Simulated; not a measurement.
# Run report: Si2H8O, molecular dynamics (part 1 of 3)

The run: molecular dynamics of Si2H8O. Method and program: RKS PBE/6-31G*.

It belongs to a series of runs on one base structure; here: dynamics from the highest image of the converged band. Figures and captions count atoms from 1; the log counts them from 0 in places.

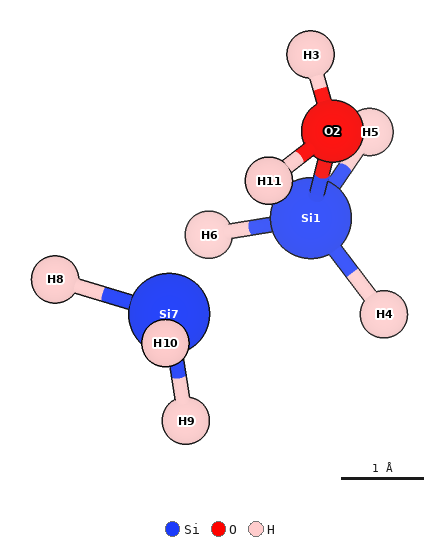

Fig. 1: The structure as given in the input (ball-and-stick view, seen at a tilt; atoms are numbered from 1 in the order of the input). Bond lengths as drawn: H–O 0.99 to 1.10 Å, H–Si 1.49 to 1.51 Å and O–Si 1.91 Å.

## The input
```yaml
crystal:
  periodic: [false, false, false]
  atoms:
    - { symbol: Si, position_ang: [0.058191, -0.037761, -0.011595] }
    - { symbol: O, position_ang: [-0.1435, 0.228364, 1.868966] }
    - { symbol: H, position_ang: [-1.080801, 0.181895, 2.183941] }
    - { symbol: H, position_ang: [1.337821, 0.574089, -0.467125] }
    - { symbol: H, position_ang: [-1.022911, 0.998509, -0.229926] }
    - { symbol: H, position_ang: [-0.419024, -1.1865, -0.853337] }
    - { symbol: Si, position_ang: [1.430299, -2.238765, 1.058425] }
    - { symbol: H, position_ang: [0.556508, -3.458688, 0.886595] }
    - { symbol: H, position_ang: [2.324474, -2.218731, -0.157741] }
    - { symbol: H, position_ang: [2.357029, -2.56536, 2.210094] }
    - { symbol: H, position_ang: [0.389512, -0.725953, 1.993307] }
basis:
  gaussian: { orbitals: "6-31G*" }
hamiltonian:
  xc: pbe
md:
  timestep: 0.5
  n_steps: 200
  ensemble: nve
  temperature: 300.0
  initial_velocities: maxwell_boltzmann
  seed: 7368
```

Run as:
```bash
dft run input.yaml --threads 1 --pin off --max-ram 2048MiB --backend cpu --events-out ev --progress --plain --runs-dir out
```

## Log
```
Engine: dft, x86_64-unknown-linux-gnu
Functional definition: PBE
  parameter kappa = 0.804
  parameter beta = 0.06672455060314922
  exchange = pbe_x(kappa = kappa, mu = beta*pi^2/3)
  correlation = pbe_c(beta = beta)
915 factors; their error is unknown
mean field evaluation 1: about -17914.8051 eV, gradient 4.2e1 eV
mean field evaluation 2: about -17905.9526 eV, gradient 8.3e1 eV
mean field evaluation 4: about -17918.4199 eV, gradient 2.9e0 eV
mean field evaluation 8: about -17918.4523 eV, gradient 6.2e-2 eV
mean field evaluation 16: about -17918.3762 eV, gradient 3.6e-5 eV
mean field -17918.37617347 eV, -658.4881788634 hartree, gradient 3.6e-5 eV, S^2 0.000000; 0 other end points of the search recorded, 0 dependent functions left out
the calculation of the forces begins
reference -17918.37621307 eV, -658.4881803189 hartree; 22, 22 occupied and 47, 47 virtual orbitals, 915 factors
md step     0: t =     0.00 fs  T =   300.0 K  F+E_penalty+E_count = -17918.37617347 eV  E_kin = 0.349002 eV  conserved = -17918.02717147 eV  (24 SCF iters)
these checks for a lower state are left out or cut short: starts, cluster_reference, orbital_swaps, neighbouring_geometries, increment
915 factors; their error is unknown
mean field -17918.37073747 eV, -658.4879790940 hartree, gradient 8.6e-5 eV, S^2 0.000000; 0 other end points of the search recorded, 0 dependent functions left out
the calculation of the forces begins
reference -17918.37077709 eV, -658.4879805500 hartree; 22, 22 occupied and 47, 47 virtual orbitals, 915 factors
md step     1: t =     0.50 fs  T =   295.4 K  F+E_penalty+E_count = -17918.37073747 eV  E_kin = 0.343651 eV  conserved = -17918.02708648 eV  (24 SCF iters)
[... from here on the SCF iterations and repeated set-up lines of each step are left out, up to the last step ...]
md step     2: t =     1.00 fs  T =   282.5 K  F+E_penalty+E_count = -17918.35554476 eV  E_kin = 0.328641 eV  conserved = -17918.02690383 eV  (25 SCF iters)
md step     3: t =     1.50 fs  T =   263.6 K  F+E_penalty+E_count = -17918.33336995 eV  E_kin = 0.306695 eV  conserved = -17918.02667536 eV  (25 SCF iters)
md step     4: t =     2.00 fs  T =   241.8 K  F+E_penalty+E_count = -17918.30772985 eV  E_kin = 0.281267 eV  conserved = -17918.02646262 eV  (25 SCF iters)
md step     5: t =     2.50 fs  T =   219.7 K  F+E_penalty+E_count = -17918.28193659 eV  E_kin = 0.255625 eV  conserved = -17918.02631128 eV  (25 SCF iters)
md step     6: t =     3.00 fs  T =   199.6 K  F+E_penalty+E_count = -17918.25838343 eV  E_kin = 0.232149 eV  conserved = -17918.02623453 eV  (25 SCF iters)
md step     7: t =     3.50 fs  T =   182.3 K  F+E_penalty+E_count = -17918.23833064 eV  E_kin = 0.212118 eV  conserved = -17918.02621305 eV  (25 SCF iters)
md step     8: t =     4.00 fs  T =   168.4 K  F+E_penalty+E_count = -17918.22217553 eV  E_kin = 0.195960 eV  conserved = -17918.02621535 eV  (26 SCF iters)
md step     9: t =     4.50 fs  T =   157.9 K  F+E_penalty+E_count = -17918.20991827 eV  E_kin = 0.183699 eV  conserved = -17918.02621945 eV  (25 SCF iters)
md step    10: t =     5.00 fs  T =   150.7 K  F+E_penalty+E_count = -17918.20149935 eV  E_kin = 0.175277 eV  conserved = -17918.02622278 eV  (25 SCF iters)
md step    11: t =     5.50 fs  T =   146.7 K  F+E_penalty+E_count = -17918.19685143 eV  E_kin = 0.170614 eV  conserved = -17918.02623788 eV  (26 SCF iters)
md step    12: t =     6.00 fs  T =   145.6 K  F+E_penalty+E_count = -17918.19571630 eV  E_kin = 0.169434 eV  conserved = -17918.02628240 eV  (26 SCF iters)
md step    13: t =     6.50 fs  T =   147.0 K  F+E_penalty+E_count = -17918.19738613 eV  E_kin = 0.171018 eV  conserved = -17918.02636765 eV  (26 SCF iters)
md step    14: t =     7.00 fs  T =   149.6 K  F+E_penalty+E_count = -17918.20053340 eV  E_kin = 0.174041 eV  conserved = -17918.02649219 eV  (25 SCF iters)
md step    15: t =     7.50 fs  T =   151.8 K  F+E_penalty+E_count = -17918.20323455 eV  E_kin = 0.176594 eV  conserved = -17918.02664043 eV  (26 SCF iters)
md step    16: t =     8.00 fs  T =   151.7 K  F+E_penalty+E_count = -17918.20322441 eV  E_kin = 0.176442 eV  conserved = -17918.02678252 eV  (26 SCF iters)
md step    17: t =     8.50 fs  T =   147.4 K  F+E_penalty+E_count = -17918.19836896 eV  E_kin = 0.171490 eV  conserved = -17918.02687928 eV  (26 SCF iters)
md step    18: t =     9.00 fs  T =   137.9 K  F+E_penalty+E_count = -17918.18728163 eV  E_kin = 0.160391 eV  conserved = -17918.02689066 eV  (25 SCF iters)
md step    19: t =     9.50 fs  T =   123.1 K  F+E_penalty+E_count = -17918.16994194 eV  E_kin = 0.143153 eV  conserved = -17918.02678889 eV  (25 SCF iters)
md step    20: t =    10.00 fs  T =   104.5 K  F+E_penalty+E_count = -17918.14810177 eV  E_kin = 0.121526 eV  conserved = -17918.02657551 eV  (25 SCF iters)
md step    21: t =    10.50 fs  T =    85.0 K  F+E_penalty+E_count = -17918.12522988 eV  E_kin = 0.098937 eV  conserved = -17918.02629274 eV  (25 SCF iters)
md step    22: t =    11.00 fs  T =    68.6 K  F+E_penalty+E_count = -17918.10583212 eV  E_kin = 0.079814 eV  conserved = -17918.02601773 eV  (25 SCF iters)
md step    23: t =    11.50 fs  T =    58.8 K  F+E_penalty+E_count = -17918.09423800 eV  E_kin = 0.068399 eV  conserved = -17918.02583896 eV  (23 SCF iters)
md step    24: t =    12.00 fs  T =    58.0 K  F+E_penalty+E_count = -17918.09324993 eV  E_kin = 0.067434 eV  conserved = -17918.02581556 eV  (22 SCF iters)
md step    25: t =    12.50 fs  T =    66.4 K  F+E_penalty+E_count = -17918.10324077 eV  E_kin = 0.077290 eV  conserved = -17918.02595061 eV  (22 SCF iters)
md step    26: t =    13.00 fs  T =    82.4 K  F+E_penalty+E_count = -17918.12210548 eV  E_kin = 0.095913 eV  conserved = -17918.02619257 eV  (26 SCF iters)
md step    27: t =    13.50 fs  T =   102.8 K  F+E_penalty+E_count = -17918.14604484 eV  E_kin = 0.119582 eV  conserved = -17918.02646303 eV  (25 SCF iters)
md step    28: t =    14.00 fs  T =   123.8 K  F+E_penalty+E_count = -17918.17076531 eV  E_kin = 0.144073 eV  conserved = -17918.02669191 eV  (26 SCF iters)
md step    29: t =    14.50 fs  T =   142.5 K  F+E_penalty+E_count = -17918.19257648 eV  E_kin = 0.165739 eV  conserved = -17918.02683782 eV  (26 SCF iters)
md step    30: t =    15.00 fs  T =   156.6 K  F+E_penalty+E_count = -17918.20905617 eV  E_kin = 0.182165 eV  conserved = -17918.02689161 eV  (26 SCF iters)
md step    31: t =    15.50 fs  T =   165.3 K  F+E_penalty+E_count = -17918.21921617 eV  E_kin = 0.192348 eV  conserved = -17918.02686827 eV  (26 SCF iters)
md step    32: t =    16.00 fs  T =   168.9 K  F+E_penalty+E_count = -17918.22328741 eV  E_kin = 0.196493 eV  conserved = -17918.02679480 eV  (26 SCF iters)
md step    33: t =    16.50 fs  T =   168.1 K  F+E_penalty+E_count = -17918.22230868 eV  E_kin = 0.195609 eV  conserved = -17918.02669951 eV  (26 SCF iters)
md step    34: t =    17.00 fs  T =   164.3 K  F+E_penalty+E_count = -17918.21768710 eV  E_kin = 0.191082 eV  conserved = -17918.02660462 eV  (26 SCF iters)
md step    35: t =    17.50 fs  T =   158.4 K  F+E_penalty+E_count = -17918.21085221 eV  E_kin = 0.184330 eV  conserved = -17918.02652190 eV  (26 SCF iters)
md step    36: t =    18.00 fs  T =   151.8 K  F+E_penalty+E_count = -17918.20307482 eV  E_kin = 0.176624 eV  conserved = -17918.02645045 eV  (26 SCF iters)
md step    37: t =    18.50 fs  T =   145.4 K  F+E_penalty+E_count = -17918.19547282 eV  E_kin = 0.169091 eV  conserved = -17918.02638132 eV  (24 SCF iters)
md step    38: t =    19.00 fs  T =   140.0 K  F+E_penalty+E_count = -17918.18914961 eV  E_kin = 0.162846 eV  conserved = -17918.02630320 eV  (25 SCF iters)
md step    39: t =    19.50 fs  T =   136.8 K  F+E_penalty+E_count = -17918.18535140 eV  E_kin = 0.159137 eV  conserved = -17918.02621426 eV  (25 SCF iters)
md step    40: t =    20.00 fs  T =   137.0 K  F+E_penalty+E_count = -17918.18547313 eV  E_kin = 0.159342 eV  conserved = -17918.02613087 eV  (24 SCF iters)
md step    41: t =    20.50 fs  T =   141.6 K  F+E_penalty+E_count = -17918.19079024 eV  E_kin = 0.164703 eV  conserved = -17918.02608676 eV  (25 SCF iters)
md step    42: t =    21.00 fs  T =   151.1 K  F+E_penalty+E_count = -17918.20194826 eV  E_kin = 0.175833 eV  conserved = -17918.02611516 eV  (25 SCF iters)
md step    43: t =    21.50 fs  T =   165.2 K  F+E_penalty+E_count = -17918.21846092 eV  E_kin = 0.192233 eV  conserved = -17918.02622831 eV  (25 SCF iters)
md step    44: t =    22.00 fs  T =   182.4 K  F+E_penalty+E_count = -17918.23854413 eV  E_kin = 0.212141 eV  conserved = -17918.02640336 eV  (24 SCF iters)
md step    45: t =    22.50 fs  T =   200.2 K  F+E_penalty+E_count = -17918.25947794 eV  E_kin = 0.232887 eV  conserved = -17918.02659045 eV  (24 SCF iters)
md step    46: t =    23.00 fs  T =   216.3 K  F+E_penalty+E_count = -17918.27838152 eV  E_kin = 0.251648 eV  conserved = -17918.02673338 eV  (25 SCF iters)
md step    47: t =    23.50 fs  T =   228.9 K  F+E_penalty+E_count = -17918.29308027 eV  E_kin = 0.266289 eV  conserved = -17918.02679149 eV  (25 SCF iters)
md step    48: t =    24.00 fs  T =   237.2 K  F+E_penalty+E_count = -17918.30274859 eV  E_kin = 0.276001 eV  conserved = -17918.02674740 eV  (25 SCF iters)
md step    49: t =    24.50 fs  T =   242.0 K  F+E_penalty+E_count = -17918.30818987 eV  E_kin = 0.281584 eV  conserved = -17918.02660541 eV  (24 SCF iters)
md step    50: t =    25.00 fs  T =   245.3 K  F+E_penalty+E_count = -17918.31176999 eV  E_kin = 0.285385 eV  conserved = -17918.02638515 eV  (24 SCF iters)
md step    51: t =    25.50 fs  T =   250.1 K  F+E_penalty+E_count = -17918.31708876 eV  E_kin = 0.290969 eV  conserved = -17918.02611971 eV  (24 SCF iters)
md step    52: t =    26.00 fs  T =   260.1 K  F+E_penalty+E_count = -17918.32845039 eV  E_kin = 0.302598 eV  conserved = -17918.02585206 eV  (24 SCF iters)
md step    53: t =    26.50 fs  T =   279.0 K  F+E_penalty+E_count = -17918.35018742 eV  E_kin = 0.324555 eV  conserved = -17918.02563245 eV  (24 SCF iters)
md step    54: t =    27.00 fs  T =   309.8 K  F+E_penalty+E_count = -17918.38589882 eV  E_kin = 0.360388 eV  conserved = -17918.02551089 eV  (24 SCF iters)
md step    55: t =    27.50 fs  T =   354.3 K  F+E_penalty+E_count = -17918.43771073 eV  E_kin = 0.412180 eV  conserved = -17918.02553062 eV  (24 SCF iters)
md step    56: t =    28.00 fs  T =   412.6 K  F+E_penalty+E_count = -17918.50567391 eV  E_kin = 0.479951 eV  conserved = -17918.02572300 eV  (24 SCF iters)
md step    57: t =    28.50 fs  T =   482.4 K  F+E_penalty+E_count = -17918.58736115 eV  E_kin = 0.561251 eV  conserved = -17918.02611050 eV  (24 SCF iters)
md step    58: t =    29.00 fs  T =   559.5 K  F+E_penalty+E_count = -17918.67761107 eV  E_kin = 0.650896 eV  conserved = -17918.02671513 eV  (24 SCF iters)
md step    59: t =    29.50 fs  T =   636.7 K  F+E_penalty+E_count = -17918.76830144 eV  E_kin = 0.740742 eV  conserved = -17918.02755960 eV  (25 SCF iters)
md step    60: t =    30.00 fs  T =   704.5 K  F+E_penalty+E_count = -17918.84816231 eV  E_kin = 0.819522 eV  conserved = -17918.02863984 eV  (24 SCF iters)
md step    61: t =    30.50 fs  T =   750.6 K  F+E_penalty+E_count = -17918.90308009 eV  E_kin = 0.873239 eV  conserved = -17918.02984106 eV  (23 SCF iters)
md step    62: t =    31.00 fs  T =   762.6 K  F+E_penalty+E_count = -17918.91806149 eV  E_kin = 0.887212 eV  conserved = -17918.03084920 eV  (24 SCF iters)
md step    63: t =    31.50 fs  T =   731.5 K  F+E_penalty+E_count = -17918.88211775 eV  E_kin = 0.850993 eV  conserved = -17918.03112443 eV  (24 SCF iters)
md step    64: t =    32.00 fs  T =   658.5 K  F+E_penalty+E_count = -17918.79618201 eV  E_kin = 0.766092 eV  conserved = -17918.03008979 eV  (24 SCF iters)
md step    65: t =    32.50 fs  T =   561.5 K  F+E_penalty+E_count = -17918.68085368 eV  E_kin = 0.653201 eV  conserved = -17918.02765286 eV  (24 SCF iters)
md step    66: t =    33.00 fs  T =   474.3 K  F+E_penalty+E_count = -17918.57650113 eV  E_kin = 0.551790 eV  conserved = -17918.02471066 eV  (24 SCF iters)
md step    67: t =    33.50 fs  T =   435.1 K  F+E_penalty+E_count = -17918.52905300 eV  E_kin = 0.506116 eV  conserved = -17918.02293740 eV  (24 SCF iters)
md step    68: t =    34.00 fs  T =   465.9 K  F+E_penalty+E_count = -17918.56553459 eV  E_kin = 0.542022 eV  conserved = -17918.02351297 eV  (24 SCF iters)
md step    69: t =    34.50 fs  T =   559.8 K  F+E_penalty+E_count = -17918.67730333 eV  E_kin = 0.651296 eV  conserved = -17918.02600750 eV  (24 SCF iters)
md step    70: t =    35.00 fs  T =   685.3 K  F+E_penalty+E_count = -17918.82611451 eV  E_kin = 0.797282 eV  conserved = -17918.02883272 eV  (24 SCF iters)
md step    71: t =    35.50 fs  T =   804.9 K  F+E_penalty+E_count = -17918.96698194 eV  E_kin = 0.936332 eV  conserved = -17918.03064968 eV  (24 SCF iters)
md step    72: t =    36.00 fs  T =   891.7 K  F+E_penalty+E_count = -17919.06845769 eV  E_kin = 1.037353 eV  conserved = -17918.03110449 eV  (23 SCF iters)
md step    73: t =    36.50 fs  T =   935.8 K  F+E_penalty+E_count = -17919.11918196 eV  E_kin = 1.088613 eV  conserved = -17918.03056876 eV  (24 SCF iters)
md step    74: t =    37.00 fs  T =   940.3 K  F+E_penalty+E_count = -17919.12346887 eV  E_kin = 1.093885 eV  conserved = -17918.02958360 eV  (24 SCF iters)
md step    75: t =    37.50 fs  T =   915.6 K  F+E_penalty+E_count = -17919.09364090 eV  E_kin = 1.065102 eV  conserved = -17918.02853939 eV  (24 SCF iters)
md step    76: t =    38.00 fs  T =   873.7 K  F+E_penalty+E_count = -17919.04404191 eV  E_kin = 1.016411 eV  conserved = -17918.02763058 eV  (23 SCF iters)
md step    77: t =    38.50 fs  T =   826.0 K  F+E_penalty+E_count = -17918.98779357 eV  E_kin = 0.960874 eV  conserved = -17918.02691989 eV  (24 SCF iters)
md step    78: t =    39.00 fs  T =   781.5 K  F+E_penalty+E_count = -17918.93554892 eV  E_kin = 0.909141 eV  conserved = -17918.02640761 eV  (24 SCF iters)
md step    79: t =    39.50 fs  T =   747.1 K  F+E_penalty+E_count = -17918.89523365 eV  E_kin = 0.869158 eV  conserved = -17918.02607539 eV  (23 SCF iters)
md step    80: t =    40.00 fs  T =   727.5 K  F+E_penalty+E_count = -17918.87217571 eV  E_kin = 0.846284 eV  conserved = -17918.02589146 eV  (26 SCF iters)
md step    81: t =    40.50 fs  T =   725.2 K  F+E_penalty+E_count = -17918.86949923 eV  E_kin = 0.843688 eV  conserved = -17918.02581087 eV  (24 SCF iters)
md step    82: t =    41.00 fs  T =   741.8 K  F+E_penalty+E_count = -17918.88875133 eV  E_kin = 0.862965 eV  conserved = -17918.02578658 eV  (24 SCF iters)
md step    83: t =    41.50 fs  T =   777.7 K  F+E_penalty+E_count = -17918.93057253 eV  E_kin = 0.904779 eV  conserved = -17918.02579395 eV  (23 SCF iters)
md step    84: t =    42.00 fs  T =   833.1 K  F+E_penalty+E_count = -17918.99504410 eV  E_kin = 0.969192 eV  conserved = -17918.02585240 eV  (24 SCF iters)
md step    85: t =    42.50 fs  T =   907.2 K  F+E_penalty+E_count = -17919.08138919 eV  E_kin = 1.055360 eV  conserved = -17918.02602954 eV  (23 SCF iters)
md step    86: t =    43.00 fs  T =   997.6 K  F+E_penalty+E_count = -17919.18697814 eV  E_kin = 1.160559 eV  conserved = -17918.02641884 eV  (22 SCF iters)
md step    87: t =    43.50 fs  T =  1099.3 K  F+E_penalty+E_count = -17919.30597000 eV  E_kin = 1.278871 eV  conserved = -17918.02709858 eV  (22 SCF iters)
md step    88: t =    44.00 fs  T =  1203.6 K  F+E_penalty+E_count = -17919.42823104 eV  E_kin = 1.400154 eV  conserved = -17918.02807731 eV  (22 SCF iters)
md step    89: t =    44.50 fs  T =  1298.1 K  F+E_penalty+E_count = -17919.53934752 eV  E_kin = 1.510108 eV  conserved = -17918.02923922 eV  (23 SCF iters)
```

The PBE/6-31G* dynamics run behind this (11 atoms in its input) needed 3.4 min of wall time on one thread of Intel Xeon 6975P-C (Granite Rapids), with a peak memory of 0.12 GiB. The host was shared with other jobs. The program was a development build.
